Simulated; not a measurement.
# ClSi (charge +1): active-space calculation in Python

A script is to give an active-space calculation; the system is ClSi (charge +1).

All numbers are computed with an electronic-structure code, driven from Python. Level of theory: CASSCF/def2-SVP.

**1. Starting point**

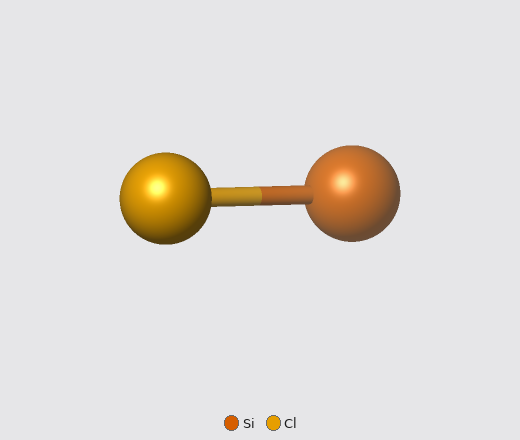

The structure that the script starts from, seen from a chosen angle (silicon orange, chlorine amber).

No structure file is read: the coordinates are typed or built in the script.

**2. The code**

cas_clsi.py reads:

```python
'''Static correlation in ClSi(+): natural occupations of an active space.'''

import dft

GEOMETRY = '''
Si    0.00000    0.00000    0.00000
Cl    0.00000    0.00000    2.18500
'''


def main() -> None:
    geometry = dft.Crystal.molecule()
    for line in GEOMETRY.strip().splitlines():
        symbol, *xyz = line.split()
        geometry = geometry.atom(symbol, [float(v) for v in xyz])

    job = (
        geometry.calculation()
        .basis(gaussian='def2-SVP')  # the orbital basis, by name
        .charge(1)  # electrons removed from the neutral system
        .correlation(active_electrons=2, active_orbitals=3)
    )
    for method in [None]:
        summary = (job if method is None else job.correlation(method)).run().report
        space = summary['configurations']
        state = space['states'][0]
        print(method or 'casscf', f'total {summary["free_energy_ev"] / 27.211386246:.6f} Ha, active-space state {state["energy"]["hartree"]:.6f} Ha, mean field {summary["reference_energy_ev"] / 27.211386246:.6f} Ha')
        print('  determinants', state['n_determinants'], ' natural occupations', [round(n, 3) for n in space['natural_occupations']])
    print('effectively unpaired electrons, sum of min(n, 2 - n):', round(sum(min(n, 2 - n) for n in space['natural_occupations']), 3))


if __name__ == '__main__':
    main()
```

**3. The run**

On the command line:

```bash
$ python cas_clsi.py
```

Output:

```text
casscf total -747.933383 Ha, active-space state -747.933383 Ha, mean field -747.901563 Ha
  determinants 9  natural occupations [1.907, 0.047, 0.047]
effectively unpaired electrons, sum of min(n, 2 - n): 0.186
```

It took 0.8 s on 1 thread of Arm Neoverse V2, shared host; peak memory 0.14 GiB.

**4. What the engine kept of the run**

From the engine's report, whether the script printed it or not:

```
             item         value
SCF cycles in all            11
         orbitals            36
total energy (eV)  -20352.30418
```

**5. Summary of results**

| quantity | value |
| --- | --- |
| total energy | -20352.3042 eV |
| natural occupations | 1.907, 0.047, 0.047 |

What this shows: The natural occupations stay near whole numbers, so one determinant describes the state well. What to keep in mind:
- These settings explore the input space; basis and method may be short of convergence.
- The geometry is a force-field or estimated start, not a minimum of this method, and the basis set is short of its limit. The active space starts as a window about the frontier orbitals and is then optimised, not chosen by chemistry.
- The spin state was assumed, and another may lie lower.
